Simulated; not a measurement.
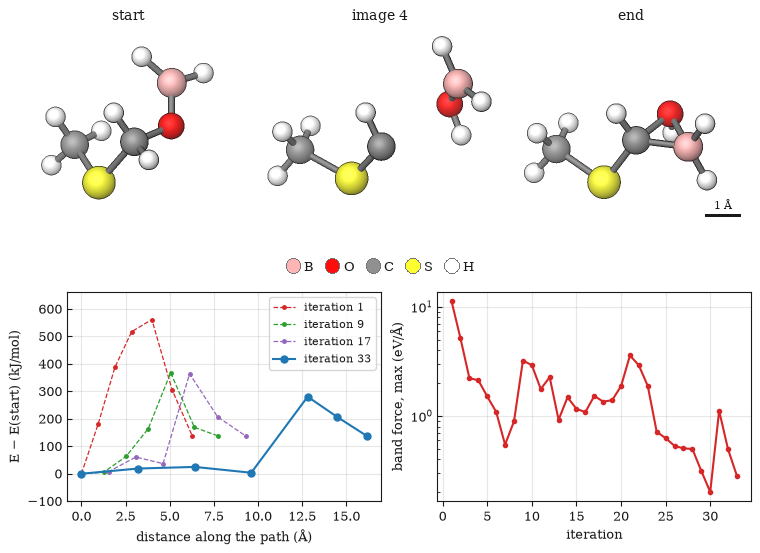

NEB run on C₂H₇BOS. Images are numbered from 0 (start) to 6 (end). The plot follows the band through its iterations. The picture is a ball-and-stick view, seen from a free direction.

All numbers below come from RKS r2SCAN-D4/6-31G*. Set-up: 5 movable images; climbing image; force threshold 0.03 eV/Å; iteration limit 33; starting path through a guess of the saddle point.

Question: Did the band converge, and can the barrier be trusted?

Answer: The result isn't final. The band hadn't converged when the run stopped after 33 iterations. The largest component of the band force went from 11 to 0.28 eV/Å. The barrier read from it is provisional: over the last two iterations the highest image moved from 282.8 kJ/mol to 280.4 kJ/mol. The first iteration put the highest image at 561.5 kJ/mol. Forward barrier 280.4 kJ/mol, backward barrier 143.0 kJ/mol, with image 4 at the top; the reaction energy is +137.4 kJ/mol. The profile has 2 maxima (images 2, 4) with a dip at image 3 (+3.5 kJ/mol), which on an unconverged band is provisional.

Cost: 16 min on 2 threads of AMD EPYC 7571, on a shared host, peak memory 0.19 GiB.
